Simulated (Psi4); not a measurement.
Run report: BH2O, frequency calculation

The run: frequency calculation of BH2O, multiplicity 2. Method and program: r2SCAN/def2-TZVP, UKS (Psi4 1.11).

The geometry was optimised with r2SCAN/def2-TZVP.

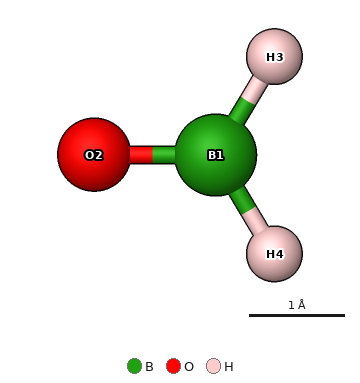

**Figure 1.** The structure (ball-and-stick view, seen on its broad side; atoms are numbered from 1 in the order of the input). Bond lengths as drawn: B–H 1.21 Å and B–O 1.28 Å.

## Input file (run.py)
```python
import numpy as np
from ase.calculators.psi4 import Psi4
from ase.io import read
from ase.vibrations import Vibrations

mol = read('bh2o.xyz')
calc = Psi4(atoms=mol, method='r2scan', basis='def2-TZVP', memory='1600MB', num_threads=1, charge=0, multiplicity=2, label='calc', reference='uks')
mol.calc = calc

vib = Vibrations(mol, delta=0.02)
vib.run()
vib.summary()
```

## File bh2o.xyz
```
4
BH2O
B      0.001080    -0.010972    -0.013661
O      1.025100    -0.340755     0.676784
H     -1.059976    -0.580593     0.142105
H      0.070630     0.878011    -0.837994
```

Hardware: 1 thread of AMD EPYC (Zen 3), 128 GiB of memory available, shared host.

Launched with:
```bash
python run.py
```

## Log
```
gradient() will perform analytic gradient computation.

   => Loading Basis Set <=

    Name: DEF2-TZVP
    Role: ORBITAL
    Keyword: BASIS

         ---------------------------------------------------------
                                   SCF
                              UKS Reference
                        1 Threads,   1525 MiB Core
         ---------------------------------------------------------

  ==> Geometry <==

    Molecular point group: c1
    Full point group: C1

    Geometry (in Angstrom), charge = 0, multiplicity = 2:

       Center              X                  Y                   Z               Mass
    ------------   -----------------  -----------------  -----------------  -----------------
         B           -0.529976456786     0.170675812901    -0.358029403683    11.009305360000
         O            0.494043543214    -0.159107187099     0.332415596317    15.994914619570
         H           -1.591032456786    -0.398945187099    -0.202263403683     1.007825032230
         H           -0.460426456786     1.059658812901    -1.162362403683     1.007825032230

  Running in c1 symmetry.

  Rotational constants: A =      7.73027  B =      1.18886  C =      1.03040 [cm^-1]
  Rotational constants: A = 231747.63529  B =  35641.05824  C =  30890.61468 [MHz]
  Nuclear repulsion =   25.117075609821914

  Charge       = 0
  Multiplicity = 2
  Electrons    = 15
  Nalpha       = 8
  Nbeta        = 7

  ==> Algorithm <==

  SCF Algorithm Type is DF.
  DIIS enabled.
  MOM disabled.
  Fractional occupation disabled.
  Guess Type is SAD.
  Energy threshold   = 1.00e-08
  Density threshold  = 1.00e-08
  Integral threshold = 1.00e-12

  ==> Primary Basis <==

  Basis Set: DEF2-TZVP
    Blend: DEF2-TZVP
    Number of shells: 30
    Number of basis functions: 74
    Number of Cartesian functions: 84
    Spherical Harmonics?: true
    Max angular momentum: 3

  ==> DFT Potential <==

   => LibXC <=

    Version 7.1.2

   => Composite Functional: R2SCAN <=

    r2SCAN Meta-GGA XC Functional  (0.1021/acs.jpclett.0c02405)

    Deriv               =              1
    GGA                 =           TRUE
    Meta                =           TRUE

    Exchange Hybrid     =          FALSE
    MP2 Hybrid          =          FALSE

   => Exchange Functionals <=

    1.0000   XC_MGGA_X_R2SCAN

   => Correlation Functionals <=

    1.0000   XC_MGGA_C_R2SCAN

   => LibXC Density Thresholds  <==

    XC_MGGA_C_R2SCAN:  1.00E-15
    XC_MGGA_X_R2SCAN:  1.00E-11

   => Molecular Quadrature <=

    Radial Scheme          =       TREUTLER
    Pruning Scheme         =           NONE
    Nuclear Scheme         =       TREUTLER

    Blocking Scheme        =         OCTREE
    BS radius alpha        =              1
    Pruning alpha          =              1
    Radial Points          =             75
    Spherical Points       =            302
    Total Points           =          88023
    Total Blocks           =            701
    Max Points             =            254
    Max Functions          =             74
    Weights Tolerance      =       1.00E-15

   => Loading Basis Set <=

    Name: (DEF2-TZVP AUX)
    Role: JKFIT
    Keyword: DF_BASIS_SCF

  ==> Integral Setup <==

  DFHelper Memory: AOs need 0.009 GiB; user supplied 0.691 GiB.
  SCF_SUBTYPE=INCORE selected. In-core MEM_DF algorithm will be used.
  Using in-core AOs.

  ==> MemDFJK: Density-Fitted J/K Matrices <==

    J tasked:                   Yes
    K tasked:                    No
    wK tasked:                   No
    Memory [MiB]:               707
    Algorithm:                 Core
    Schwarz Cutoff:           1E-12
    Mask sparsity (%):       0.0365
    Fitting Condition:        1E-10

   => Auxiliary Basis Set <=

  Basis Set: (DEF2-TZVP AUX)
    Blend: DEF2-UNIVERSAL-JKFIT
    Number of shells: 62
    Number of basis functions: 188
    Number of Cartesian functions: 222
    Spherical Harmonics?: true
    Max angular momentum: 4

  Cached 100.0% of DFT collocation blocks in 0.426 [GiB].

  Minimum eigenvalue in the overlap matrix is 5.8663462779E-04.
  Reciprocal condition number of the overlap matrix is 1.0225359934E-04.
    Using symmetric orthogonalization.

  ==> Pre-Iterations <==

  SCF Guess: Superposition of Atomic Densities via on-the-fly atomic UHF (no occupation information).

   -------------------------
    Irrep   Nso     Nmo
   -------------------------
     A         74      74
   -------------------------
    Total      74      74
   -------------------------

  ==> Iterations <==

                           Total Energy        Delta E     RMS |[F,P]|

   @DF-UKS iter SAD:  -100.61363454869513   -1.00614e+02   0.00000e+00
   @DF-UKS iter   1:  -101.07698816812010   -4.63354e-01   8.02661e-03 DIIS/ADIIS
   @DF-UKS iter   2:  -100.50855588843515    5.68432e-01   1.67265e-02 DIIS/ADIIS
   @DF-UKS iter   3:  -101.20614892646964   -6.97593e-01   2.72444e-03 DIIS/ADIIS
   @DF-UKS iter   4:  -101.22685990159793   -2.07110e-02   1.13501e-03 DIIS/ADIIS
   @DF-UKS iter   5:  -101.22969113271954   -2.83123e-03   3.89112e-04 DIIS/ADIIS
   @DF-UKS iter   6:  -101.23011649096601   -4.25358e-04   4.11011e-05 DIIS
   @DF-UKS iter   7:  -101.23012822225094   -1.17313e-05   9.22371e-06 DIIS
   @DF-UKS iter   8:  -101.23012886416087   -6.41910e-07   3.46555e-06 DIIS
   @DF-UKS iter   9:  -101.23012893860493   -7.44441e-08   1.17976e-06 DIIS
   @DF-UKS iter  10:  -101.23012894639123   -7.78630e-09   3.32802e-07 DIIS
   @DF-UKS iter  11:  -101.23012894702123   -6.29996e-10   8.64185e-08 DIIS
   @DF-UKS iter  12:  -101.23012894706758   -4.63558e-11   4.86265e-08 DIIS
   @DF-UKS iter  13:  -101.23012894707763   -1.00471e-11   5.17161e-09 DIIS
  Energy and wave function converged.

  ==> Post-Iterations <==

   Electrons on quadrature grid:
      Nalpha   =    8.0000001230 ; deviation = 1.230e-07
      Nbeta    =    7.0000006336 ; deviation = 6.336e-07
      Ntotal   =   15.0000007566 ; deviation = 7.566e-07

   @Spin Contamination Metric:   1.048863085E-02
   @S^2 Expected:                7.500000000E-01
   @S^2 Observed:                7.604886309E-01
   @S   Expected:                5.000000000E-01
   @S   Observed:                5.000000000E-01

    Orbital Energies [Eh]
    ---------------------

    Alpha Occupied:

       1A    -19.016979     2A     -6.651178     3A     -0.993497
       4A     -0.486012     5A     -0.434998     6A     -0.393996
       7A     -0.356972     8A     -0.299071

    Alpha Virtual:

       9A     -0.038877    10A      0.076565    11A      0.095233
      12A      0.124340    13A      0.127753    14A      0.169773
      15A      0.196860    16A      0.329012    17A      0.349091
      18A      0.432392    19A      0.441651    20A      0.448323
      21A      0.496153    22A      0.558487    23A      0.569520
      24A      0.590884    25A      0.679079    26A      0.739323
      27A      0.772764    28A      0.835782    29A      0.894390
      30A      0.927206    31A      1.077684    32A      1.285383
      33A      1.465617    34A      1.470368    35A      1.530352
      36A      1.620583    37A      1.626942    38A      1.641307
      39A      1.725308    40A      1.821034    41A      1.876162
      42A      1.923416    43A      1.924358    44A      1.938872
      45A      2.164610    46A      2.243610    47A      2.250990
      48A      2.316510    49A      2.393937    50A      2.480545
      51A      2.562059    52A      2.588779    53A      2.803659
      54A      2.913040    55A      2.941184    56A      2.980438
      57A      3.011615    58A      3.209060    59A      3.319958
      60A      3.706263    61A      5.170121    62A      5.176652
      63A      5.393622    64A      5.470699    65A      5.664595
      66A      5.857107    67A      5.913723    68A      6.306748
      69A      6.356723    70A      6.777192    71A      6.777290
      72A      6.953894    73A     14.818483    74A     43.340082

    Beta Occupied:

       1A    -18.993023     2A     -6.652880     3A     -0.938499
       4A     -0.468309     5A     -0.375340     6A     -0.372967
       7A     -0.340011

    Beta Virtual:

       8A     -0.197569     9A     -0.037530    10A      0.082455
      11A      0.108912    12A      0.138212    13A      0.141435
      14A      0.172559    15A      0.227165    16A      0.335686
      17A      0.359733    18A      0.443118    19A      0.462756
      20A      0.470321    21A      0.506116    22A      0.565497
      23A      0.590739    24A      0.633428    25A      0.697656
      26A      0.771701    27A      0.789390    28A      0.851919
      29A      0.914994    30A      0.931966    31A      1.100661
      32A      1.327099    33A      1.507800    34A      1.514180
      35A      1.592444    36A      1.633609    37A      1.668098
      38A      1.675236    39A      1.760059    40A      1.848208
      41A      1.919390    42A      1.939151    43A      1.951178
      44A      1.972717    45A      2.196594    46A      2.286640
      47A      2.296397    48A      2.352704    49A      2.422771
      50A      2.532950    51A      2.585272    52A      2.686006
      53A      2.881824    54A      2.966785    55A      2.998192
      56A      3.025944    57A      3.036257    58A      3.268651
      59A      3.393322    60A      3.740977    61A      5.244612
      62A      5.256412    63A      5.446818    64A      5.515994
      65A      5.670934    66A      5.930518    67A      5.957372
      68A      6.405444    69A      6.463623    70A      6.785985
      71A      6.863350    72A      6.983728    73A     14.825398
      74A     43.347518

    Final Occupation by Irrep:
              A
    DOCC [     7 ]
    SOCC [     1 ]
    NA   [     8 ]
    NB   [     7 ]

  @DF-UKS Final Energy:  -101.23012894707763

   => Energetics <=

    Nuclear Repulsion Energy =             25.1170756098219137
    One-Electron Energy =                -187.2529955445916130
    Two-Electron Energy =                  74.1978936068514656
    DFT Exchange-Correlation Energy =     -13.2921026191593992
    Empirical Dispersion Energy =           0.0000000000000000
    VV10 Nonlocal Energy =                  0.0000000000000000
    Total Energy =                       -101.2301289470776311

  UHF NO Occupations:
  HONO-2 :    6  A 1.9988744
  HONO-1 :    7  A 1.9975666
  HONO-0 :    8  A 1.0000000
  LUNO+0 :    9  A 0.0024334
  LUNO+1 :   10  A 0.0011256
  LUNO+2 :   11  A 0.0008914
  LUNO+3 :   12  A 0.0005957

Computation Completed

Properties will be evaluated at   0.000000,   0.000000,   0.000000 [a0]

Properties computed using the SCF density matrix

 Multipole Moments:

 ------------------------------------------------------------------------------------
     Multipole            Electronic (a.u.)      Nuclear  (a.u.)        Total (a.u.)
 ------------------------------------------------------------------------------------

 L = 1.  Multiply by 2.5417464519 to convert [e a0] to [Debye]
 Dipole X            :          0.9313886           -1.4153914           -0.4840027
 Dipole Y            :         -0.2999085            0.4558684            0.1559600
 Dipole Z            :          0.6080404           -0.9362611           -0.3282208
 Magnitude           :                                                    0.6052363

 ------------------------------------------------------------------------------------

	total time  =         15 seconds =       0.25 minutes

         ------------------------------------------------------------
                                   SCF GRAD
         ------------------------------------------------------------

  ==> Geometry <==

    Molecular point group: c1
    Full point group: C1

    Geometry (in Angstrom), charge = 0, multiplicity = 2:

       Center              X                  Y                   Z               Mass
    ------------   -----------------  -----------------  -----------------  -----------------
         B           -0.529976456786     0.170675812901    -0.358029403683    11.009305360000
         O            0.494043543214    -0.159107187099     0.332415596317    15.994914619570
         H           -1.591032456786    -0.398945187099    -0.202263403683     1.007825032230
         H           -0.460426456786     1.059658812901    -1.162362403683     1.007825032230

  Nuclear repulsion =   25.117075609821914

  ==> Basis Set <==

  Basis Set: DEF2-TZVP
    Blend: DEF2-TZVP
    Number of shells: 30
    Number of basis functions: 74
    Number of Cartesian functions: 84
    Spherical Harmonics?: true
    Max angular momentum: 3

  ==> DFJKGrad: Density-Fitted SCF Gradients <==

    Gradient:                    1
    J tasked:                  Yes
    K tasked:                   No
    wK tasked:                  No
    Integrals threads:           1
    Memory [MiB]:             1144
    Schwarz Cutoff:          1E-12
    Fitting Condition:       1E-10

   => Auxiliary Basis Set <=

  Basis Set: (DEF2-TZVP AUX)
    Blend: DEF2-UNIVERSAL-JKFIT
    Number of shells: 62
    Number of basis functions: 188
    Number of Cartesian functions: 222
    Spherical Harmonics?: true
    Max angular momentum: 4

  ==> DFT Potential <==

   => LibXC <=

    Version 7.1.2

   => Composite Functional: R2SCAN <=

    r2SCAN Meta-GGA XC Functional  (0.1021/acs.jpclett.0c02405)

    Deriv               =              1
    GGA                 =           TRUE
    Meta                =           TRUE

    Exchange Hybrid     =          FALSE
    MP2 Hybrid          =          FALSE

   => Exchange Functionals <=

    1.0000   XC_MGGA_X_R2SCAN

   => Correlation Functionals <=

    1.0000   XC_MGGA_C_R2SCAN

   => LibXC Density Thresholds  <==

    XC_MGGA_C_R2SCAN:  1.00E-15
    XC_MGGA_X_R2SCAN:  1.00E-11

   => Molecular Quadrature <=

    Radial Scheme          =       TREUTLER
    Pruning Scheme         =           NONE
    Nuclear Scheme         =       TREUTLER

    Blocking Scheme        =         OCTREE
    BS radius alpha        =              1
    Pruning alpha          =              1
    Radial Points          =             75
    Spherical Points       =            302
    Total Points           =          88023
    Total Blocks           =            701
    Max Points             =            254
    Max Functions          =             74
    Weights Tolerance      =       1.00E-15

  -Total Gradient:
     Atom            X                  Y                   Z
    ------   -----------------  -----------------  -----------------
       1        0.000887044027     0.002923665126    -0.003585037608
       2       -0.000356480277     0.000597196631    -0.000301532997
       3       -0.000150260571     0.000227700488     0.000134201052
       4       -0.000117625661    -0.003814075191     0.003925204206

	total time  =          1 seconds =       0.02 minutes
```

## Standard output
```
---------------------
  #    meV     cm^-1
---------------------
  0    3.2i     25.5i
  1    1.8i     14.3i
  2    1.2i      9.9i
  3    0.1i      0.8i
  4    0.7       5.9
  5    1.2      10.1
  6   67.4     544.0
  7  110.7     892.9
  8  119.4     962.8
  9  177.5    1431.7
 10  298.7    2409.5
 11  303.2    2445.6
---------------------
Zero-point energy: 0.539 eV
```

## Summary

| quantity | value |
| --- | --- |
| outcome | converged |
| total energy | −101.230202 hartree |
| basis functions | 74 |
| ⟨S²⟩ | 0.760 |
| dipole moment | 1.55 D |
| wall time | 6.4 min |
| peak memory | 1 GiB |
